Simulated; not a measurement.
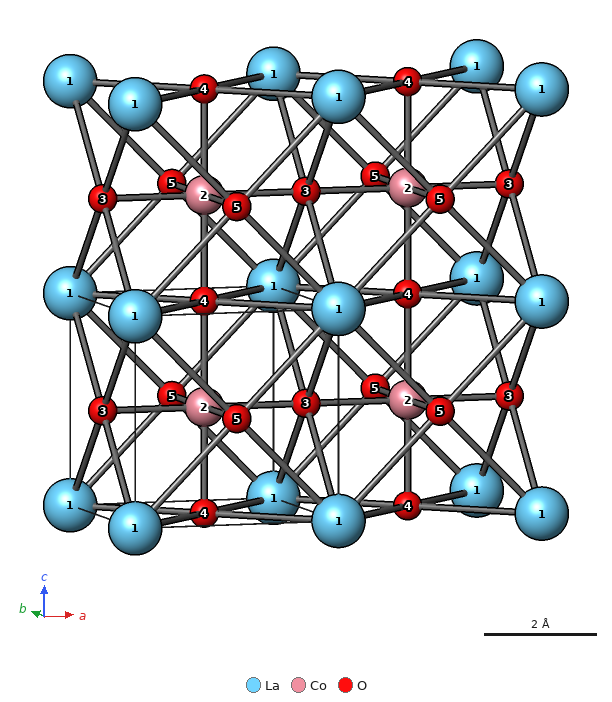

Figure 1. The structure (ball-and-stick view of the cell of the calculation, repeated 2 × 1 × 2, seen slightly off an axis; atoms are numbered from 1 in the order of the input). An atom can appear more than once, as a periodic image.

# Single-point calculation, with input and output: LaCoO3

- system: LaCoO3 (Pm-3m, 5 atoms in the cell)
- method: DFT PBE, scalar-relativistic, plane waves, PAW, spin-polarised

The structure was built on a prototype by a generator; it need not be a known phase. Figures and captions count atoms from 1; the log counts them from 0 in places.

### Input file
```yaml
crystal:
  lattice:
    - [3.83269186, 0.0, 0.0]
    - [0.0, 3.83269186, 0.0]
    - [0.0, 0.0, 3.83269186]
  atoms:
    - { symbol: La, position: [0.0, 0.0, 0.0] }
    - { symbol: Co, position: [0.5, 0.5, 0.5], spin: 4.0 }
    - { symbol: O, position: [0.0, 0.5, 0.5] }
    - { symbol: O, position: [0.5, 0.5, 0.0] }
    - { symbol: O, position: [0.5, 0.0, 0.5] }
basis:
  ecutwfc: 420
kpoints:
  mp_grid: { grid: [6, 6, 6] }
hamiltonian:
  xc: pbe
scf:
  occupations: { method: gaussian, width: 0.1 }
  lower_state_search: "off"
output:
  forces: true
  stress: true
  eigenvalues: true
  populations: true
magnetization:
  spin_polarized: true
```

Hardware: 8 threads of Intel Xeon (Granite Rapids), 32 GiB of memory available, shared host.

Run as:
```bash
dft run input.yaml --threads 8 --pin off --max-ram 14336MiB --backend cpu --events-out ev --progress --plain --runs-dir out
```

### Log
```
La: projections on atomic orbitals take those of the free atom [Kr 4d10] 4f0 5s2 5p6 5d1 6s2, of charge +0.00 (hamiltonian.pseudopotentials.projection_atoms); the dataset's partial waves leave at most 1.9e-5 of an orbital's norm unspanned inside its sphere
Engine: dft, x86_64-unknown-linux-gnu
Pseudopotentials: kind: paw
Pseudopotential: La, paw, valence charge 11, recommended cutoff 420 eV (normal), La.paw
Pseudopotential: Co, paw, valence charge 17, recommended cutoff 420 eV (normal), Co.paw
Pseudopotential: O, paw, valence charge 6, recommended cutoff 420 eV (normal), O.paw
Functional definition: PBE
  parameter kappa = 0.804
  parameter beta = 0.06672455060314922
  exchange = pbe_x(kappa = kappa, mu = beta*pi^2/3)
  correlation = pbe_c(beta = beta)
Crystal: 5 atoms, lattice volume = 56.300 Å³
Basis set: ecut = 420 eV, 1141 PW (Γ), exchange–correlation on 54×54×54 points (8 copies of the dense FFT grid, shifted against one another)
Bands: 30, of which v1, the nominal top of the filled ones, is band 23 counted from 1 (22 counted from 0)
Symmetry: 48 space group operations
Space group: Pm-3m (ITA 221), of the structure as read, at distance tolerance 3.8e-5 Å
Magnetic group: BNS 221.92 (UNI 1594), of the structure as read, at distance tolerance 3.8e-5 Å
k-points: 20 of 216
Non-local potential: La, projectors of the file, l = 0: 3, l = 1: 2, l = 2: 2, l = 3: 3
Non-local potential: Co, projectors of the file, l = 0: 3, l = 1: 2, l = 2: 3, l = 3: 1
Non-local potential: O, projectors of the file, l = 0: 2, l = 1: 2, l = 2: 1
PAW form: soft (Blöchl's): semilocal exchange-correlation on the pseudo side does not see the compensation charge
PAW one-centre angular grid: La, 590 points (default); XC on 64 Gauss nodes
PAW one-centre angular grid: Co, 590 points (default); XC on 64 Gauss nodes
PAW one-centre angular grid: O, 110 points (default); XC on 64 Gauss nodes
Initial density: superposition of atomic densities (chi_scale 0.1, normalization cell, long waves kept (reshape's long-wave potential 0.00 eV rms))
Starting moments: Σ|m| = 4 μB on 1 of 5 sites
Initial wavefunctions: pseudopotential atomic-orbital guess
Functional: x = pbe(κ = 0.804, μ = 0.2195149727645171), c = pbe(β = 0.06672455060314922)
SCF iter   1: F=—  HF=-13081.645590 eV  |F-HF|=—  |Δ(HF+E_count)|=         —  Δρ=1.54e-1 (↑7.07e-2 ↓1.54e-1)  dr2=5.35e0  dr2_m=5.69e0  M=2.136 μB ∫|m|=2.166 μB  β_m=0.30  ethr=3.10e-3  ⟨swp⟩=3.7  Hψ=4292  notcnv=0
preconditioner: auto → Kerker (q_TF=auto, 2.638 Å⁻¹)  [metal: Δε(μ)=0.049 eV  Ē_g=9.689 eV  σ=0.100 eV  W_gap=0.27  n_scr=18 (ndim 8)  ℏωp=29.7 eV  f_vac=0.000  D(μ)=4.85/eV (n_scr^D=56)]
spin=Collinear: Kerker preconditioning applied to the charge; magnetization (m = ρ↑ − ρ↓) channel mixes plain (no charge-response kernel on spin).
SCF iter   2: F=—  HF=-13081.506124 eV  |F-HF|=—  |Δ(HF+E_count)|=   1.39e-1  Δρ=6.45e-2 (↑6.45e-2 ↓4.13e-2)  dr2=6.21e-1  dr2_m=1.22e0  M=2.531 μB ∫|m|=2.564 μB  β_m=0.30  ethr=3.10e-3  ⟨swp⟩=2.5  Hψ=2472  notcnv=0  defer=56
SCF iter   3: F=—  HF=-13081.669480 eV  |F-HF|=—  |Δ(HF+E_count)|=   1.63e-1  Δρ=5.17e-2 (↑5.17e-2 ↓5.09e-2)  dr2=2.31e-1  dr2_m=1.24e0  M=2.279 μB ∫|m|=2.322 μB  β_m=0.30  ethr=1.35e-3  ⟨swp⟩=2.1  Hψ=1761  notcnv=0  defer=60
SCF iter   4: F=—  HF=-13081.838676 eV  |F-HF|=—  |Δ(HF+E_count)|=   1.69e-1  Δρ=3.95e-2 (↑3.95e-2 ↓3.38e-2)  dr2=4.86e-2  dr2_m=6.83e-1  M=2.241 μB ∫|m|=2.287 μB  β_m=0.30  ethr=5.03e-4  ⟨swp⟩=2.6  Hψ=2261  notcnv=0  defer=60
SCF iter   5: F=—  HF=-13081.899803 eV  |F-HF|=—  |Δ(HF+E_count)|=   6.11e-2  Δρ=3.40e-2 (↑3.25e-2 ↓3.40e-2)  dr2=3.15e-3  dr2_m=5.69e-1  M=2.113 μB ∫|m|=2.174 μB  β_m=0.30  ethr=1.06e-4  ⟨swp⟩=2.5  Hψ=2284  notcnv=0  defer=65
SCF iter   6: F=—  HF=-13081.943861 eV  |F-HF|=—  |Δ(HF+E_count)|=   4.41e-2  Δρ=2.67e-2 (↑2.57e-2 ↓2.67e-2)  dr2=1.46e-3  dr2_m=3.54e-1  M=2.084 μB ∫|m|=2.142 μB  β_m=0.30  ethr=6.85e-6  ⟨swp⟩=2.1  Hψ=2344  notcnv=0  defer=68
SCF iter   7: F=—  HF=-13081.971123 eV  |F-HF|=—  |Δ(HF+E_count)|=   2.73e-2  Δρ=2.04e-2 (↑1.98e-2 ↓2.04e-2)  dr2=6.46e-4  dr2_m=2.08e-1  M=2.075 μB ∫|m|=2.128 μB  β_m=0.30  ethr=3.18e-6  ⟨swp⟩=2.0  Hψ=2292  notcnv=0  defer=68
SCF iter   8: F=—  HF=-13081.985213 eV  |F-HF|=—  |Δ(HF+E_count)|=   1.41e-2  Δρ=1.67e-2 (↑1.49e-2 ↓1.67e-2)  dr2=2.10e-3  dr2_m=1.29e-1  M=2.061 μB ∫|m|=2.110 μB  β_m=0.30  ethr=1.40e-6  ⟨swp⟩=2.1  Hψ=1913  notcnv=0  defer=69
Mixer restart at iter 8: flushing history
spin-set hold released at iteration 8 (site moments contracting): the magnetisation degrees of freedom join the quasi-Newton model from the next iteration; the mixer history was flushed
SCF iter   9: F=—  HF=-13081.993455 eV  |F-HF|=—  |Δ(HF+E_count)|=   8.24e-3  Δρ=1.31e-2 (↑1.24e-2 ↓1.31e-2)  dr2=7.41e-4  dr2_m=8.41e-2  M=2.040 μB ∫|m|=2.090 μB  β_m=0.53  ethr=1.40e-6  ⟨swp⟩=1.5  Hψ=1611  notcnv=0  defer=69
SCF iter  10: F=—  HF=-13082.014312 eV  |F-HF|=—  |Δ(HF+E_count)|=   2.09e-2  Δρ=1.49e-2 (↑9.52e-3 ↓1.49e-2)  dr2=1.90e-2  dr2_m=7.35e-2  M=1.786 μB ∫|m|=1.862 μB  β_m=0.61  ethr=1.40e-6  ⟨swp⟩=2.4  Hψ=2358  notcnv=0  defer=69
SCF iter  11: F=—  HF=-13082.025038 eV  |F-HF|=—  |Δ(HF+E_count)|=   1.07e-2  Δρ=1.29e-2 (↑1.16e-2 ↓1.29e-2)  dr2=5.63e-3  dr2_m=7.34e-2  M=1.588 μB ∫|m|=1.689 μB  β_m=0.80  ethr=1.40e-6  ⟨swp⟩=2.5  Hψ=2373  notcnv=0  defer=69
SCF iter  12: F=—  HF=-13082.035477 eV  |F-HF|=—  |Δ(HF+E_count)|=   1.04e-2  Δρ=8.39e-3 (↑6.76e-3 ↓8.39e-3)  dr2=3.61e-3  dr2_m=2.76e-2  M=1.504 μB ∫|m|=1.601 μB  β_m=0.90  ethr=1.40e-6  ⟨swp⟩=2.0  Hψ=2160  notcnv=0  defer=69
SCF iter  13: F=—  HF=-13082.039929 eV  |F-HF|=—  |Δ(HF+E_count)|=   4.45e-3  Δρ=9.09e-4 (↑9.09e-4 ↓3.73e-4)  dr2=5.22e-4  dr2_m=6.54e-5  M=1.434 μB ∫|m|=1.516 μB  β_m=0.83  ethr=1.40e-6  ⟨swp⟩=2.1  Hψ=2144  notcnv=0  defer=68
SCF iter  14: F=—  HF=-13082.039834 eV  |F-HF|=—  |Δ(HF+E_count)|=   9.44e-5  Δρ=5.85e-4 (↑2.24e-4 ↓5.85e-4)  dr2=4.60e-5  dr2_m=7.81e-5  M=1.431 μB ∫|m|=1.512 μB  β_m=0.82  ethr=1.14e-6  ⟨swp⟩=2.0  Hψ=2061  notcnv=0  defer=69
SCF iter  15: F=—  HF=-13082.039858 eV  |F-HF|=—  |Δ(HF+E_count)|=   2.36e-5  Δρ=4.95e-4 (↑2.87e-4 ↓4.95e-4)  dr2=3.21e-5  dr2_m=7.35e-5  M=1.425 μB ∫|m|=1.506 μB  β_m=0.91  ethr=9.99e-8  ⟨swp⟩=2.1  Hψ=2036  notcnv=0  defer=66
SCF iter  16: F=—  HF=-13082.039884 eV  |F-HF|=—  |Δ(HF+E_count)|=   2.65e-5  Δρ=8.62e-5 (↑4.31e-5 ↓8.62e-5)  dr2=1.35e-6  dr2_m=1.95e-6  M=1.407 μB ∫|m|=1.489 μB  β_m=0.95  ethr=6.98e-8  ⟨swp⟩=2.0  Hψ=1934  notcnv=0  defer=66
SCF iter  17: F=—  HF=-13082.039886 eV  |F-HF|=—  |Δ(HF+E_count)|=   1.29e-6  Δρ=2.60e-5 (↑2.60e-5 ↓1.29e-5)  dr2=5.30e-7  dr2_m=3.10e-8  M=1.404 μB ∫|m|=1.485 μB  β_m=0.98  ethr=2.92e-9  ⟨swp⟩=2.0  Hψ=2053  notcnv=0  defer=66
SCF iter  18: F=—  HF=-13082.039886 eV  |F-HF|=—  |Δ(HF+E_count)|=   9.41e-8  Δρ=1.94e-5 (↑1.94e-5 ↓1.65e-5)  dr2=1.01e-8  dr2_m=1.64e-7  M=1.404 μB ∫|m|=1.486 μB  β_m=0.99  ethr=2.17e-10  ⟨swp⟩=8.8  Hψ=5271  notcnv=0
iter 19 did not close the SCF: its close was put off for a magnetic moment that had not settled (scf_convergence_deferred on its scf_iter line)
SCF iter  19: F=-13082.039886 eV  HF=-13082.039886 eV  |F-HF|=2.40e-10  |Δ(HF+E_count)|=   1.34e-7  Δρ=8.83e-6 (↑6.27e-6 ↓8.83e-6)  dr2=4.91e-9  dr2_m=2.84e-8  M=1.402 μB ∫|m|=1.484 μB  β_m=0.99  ethr=2.20e-11  ⟨swp⟩=4.8  Hψ=4532  notcnv=0
SCF iter  20: F=-13082.039886 eV  HF=-13082.039886 eV  |F-HF|=8.26e-10  |Δ(HF+E_count)|=   2.03e-8  Δρ=8.81e-7 (↑4.94e-7 ↓8.81e-7)  dr2=7.51e-10  dr2_m=3.89e-11  M=1.402 μB ∫|m|=1.484 μB  ethr=1.07e-11  ⟨swp⟩=1.9  Hψ=3785  notcnv=0
SCF 1 converged in 20 iterations: F = -13082.039886 eV  dr2 = 7.51e-10
  greatest PAW one-centre occupation: 1.001 electrons in one spin orbital (limit 2), on the Co atom at site 1 (counted from 0), in its partial waves of l = 1
```

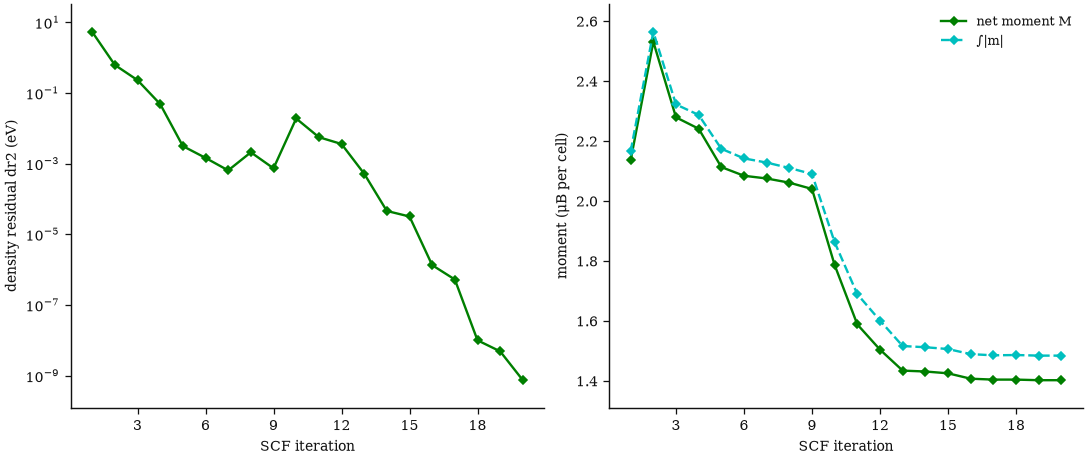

Figure 2. Convergence of the self-consistent field: density residual dr2 and magnetic moment against the SCF iteration. The residual falls unevenly and jumps up by a factor of two or more 2 times on the way down. The net moment goes from 2.1 to 1.4 μB per cell.

```
SCF converged after 20 iterations
Magnetization: 1.4017 μB (23.7008 up, 22.2992 down)
Absolute magnetization: 1.4885 μB (∫|ρ↑−ρ↓|, with the PAW one-centre terms)
Spin contamination: 0.0239 ħ² per cell (⟨S²⟩ above its minimum at these occupations)
Per-site moments (μB) at R_I (Å): [(-5.526514200203431e-5, 1.1179254918168489), (1.21784182652154, 0.7904926961250001), (0.030369854736718393, 0.7904926961250001), (0.030369854736718223, 0.7904926961250001), (0.030369854736718042, 0.7904926961250001)]
Free energy (F): -13082.039886 eV
Harris-Foulkes:  -13082.039886 eV  (|F-HF|=8.26e-10)
Internal energy: -13082.013222 eV  (E = F + TS)
E sigma→0 (E₀):  -13082.026554 eV
Entropy (-TS):   -0.026664 eV (-5.333 meV/atom)
Fermi energy:    13.896340 eV
--- Per-component energies (eV) ---
  E_band       = -253.818437
  E_kinetic    = 1165.841757
  E_local      = -5005.779187  (includes V_loc(G=0)·N_el)
  E_nonlocal   = 695.255244
  E_hartree    = 2089.339187
  E_xc         = -519.672759
  E_vxc        = -635.355848  (∫ρ·V_xc dr)
  E_paw        = -7402.685852  (= ΣΔE_a)
  E_vpaw       = -652.464095  (= ΣTr[D̂ρ^β])
  E_aug_tail   = 0.007266  (compensation charges beyond the density's cutoff)
  E_ewald      = -4104.318878
  E_smearing   = -0.026664  (= −TS)
  E_closure    = -0.000000  (closes the sum)
  Σ components = -13082.039886   (vs F -13082.039886, Δ=0.00e0)
--- Forces (eV/Å), atoms counted from 1 ---
  atom   1  La    -0.00000000    -0.00000000     0.00000000
  atom   2  Co     0.00000000     0.00000000    -0.00000000
  atom   3  O      0.00000000     0.00000000    -0.00000000
  atom   4  O      0.00000000     0.00000000    -0.00000000
  atom   5  O      0.00000000    -0.00000000    -0.00000000
  max |Σ_I F_I| component: 2.96e-28 eV/Å
--- Stress (GPa, compression-positive) ---
       -0.082656      -0.000000       0.000000
        0.000000      -0.082656       0.000000
       -0.000000       0.000000      -0.082656
  P = ⅓ Tr σ = -0.0827 GPa (-0.827 kbar)
--- Band table (eV; the first three rows and the last of 40) ---
  k-point 0 ↑: bands = ["-82.5200", "-45.7815", "-45.7815", "-45.7815", "-18.0288", "-5.4244", "-3.9568", "-3.9568", "-1.5589", "-1.5589", "-1.5589", "8.7949", "8.7949", "8.7949", "10.9030", "10.9030", "10.9030", "11.3545", "11.3545", "11.3545", "12.1670", "12.1670", "12.1670", "12.2934", "12.2934", "15.9894", "15.9894", "16.9262", "17.1257", "17.1257"]
  k-point 1 ↑: bands = ["-82.5200", "-45.7817", "-45.7814", "-45.7814", "-18.0092", "-5.4987", "-4.1085", "-3.9431", "-1.5249", "-1.5249", "-1.2739", "8.3588", "8.7345", "8.7345", "10.3136", "10.3136", "10.5765", "11.1638", "11.3654", "11.6094", "11.6094", "12.2983", "12.3790", "12.3790", "13.3254", "16.3069", "16.4136", "16.9224", "17.0931", "17.0931"]
  k-point 2 ↑: bands = ["-82.5200", "-45.7822", "-45.7814", "-45.7814", "-17.9693", "-5.7208", "-4.2110", "-3.9155", "-1.4553", "-1.4553", "-0.8337", "7.6575", "8.5621", "8.5621", "9.7848", "9.7848", "10.0447", "10.3014", "11.3872", "11.4903", "11.4903", "12.3031", "12.8684", "12.8684", "14.1397", "16.6091", "16.8479", "16.9149", "17.0375", "17.0375"]
  k-point 19 ↓: bands = ["-80.9465", "-44.2472", "-44.2472", "-44.2472", "-17.8243", "-4.1825", "-4.1825", "-4.1825", "-2.1218", "-2.1218", "-2.1218", "6.2177", "8.4050", "8.4050", "9.2115", "9.2115", "9.2115", "12.3152", "12.3152", "12.3152", "14.2927", "14.2927", "14.2927", "16.8180", "16.8180", "16.8180", "17.0349", "17.2637", "17.2637", "17.2637"]
--- Löwdin populations: 5 sites ---
  site symbol       q [e]    m [muB]
     0     La     10.0956     0.0023
     1     Co     15.7960     1.2495
     2      O      6.6545     0.0488
     3      O      6.6545     0.0488
     4      O      6.6545     0.0488
  spilling = 0.003146 (of n_electrons = 46.000000)
```

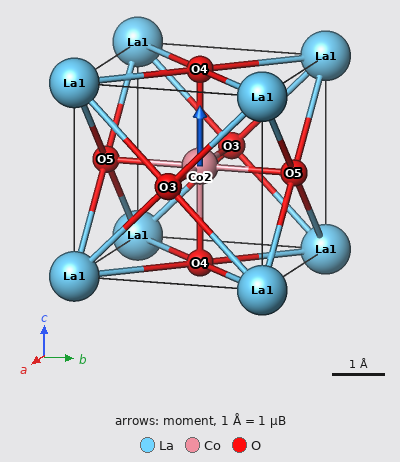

Figure 3. Magnetic moments of the sites as blue arrows (ball-and-stick view of the cell of the calculation, seen slightly off an axis; atoms are numbered from 1 in the order of the input); small moments hardly show. The run is collinear, so the axis drawn is arbitrary. Site moments: Co2 (1.22 μB). They are counted near the atoms and needn't add up to the moment of the cell.

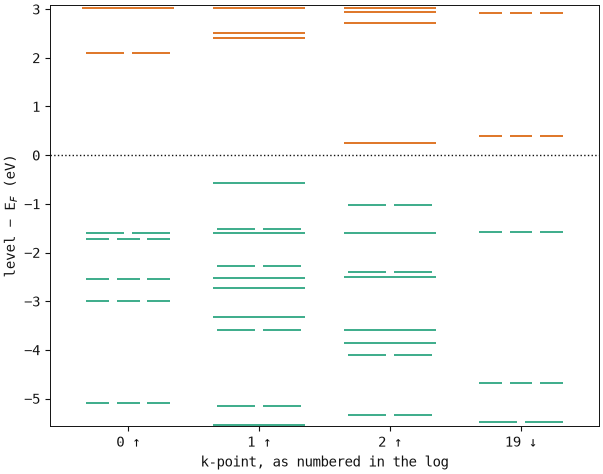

Figure 4. Kohn–Sham levels near the Fermi level (dotted) at the few k-points that the log prints; levels within 0.02 eV of each other stand side by side. The system is metallic on the full mesh.

### Key numbers

| quantity | value |
| --- | --- |
| outcome | converged |
| space group (tolerance 0.01 Å) | Pm-3m (221) |
| electrons treated | 46 |
| free energy | −13082.0399 eV |
| Fermi energy | 13.896 eV |
| gap on the k-point mesh | none (metallic) |
| net moment of the cell | 1.40 μB |
| integrated absolute moment | 1.49 μB |
| pressure | −0.08 GPa |
| largest force (length of the vector) | under 0.001 eV/Å |
| wall time | 0.94 s (CPU time 5 s) |
| peak memory | 0.5 GiB |

The electronic state found may not be the lowest one.
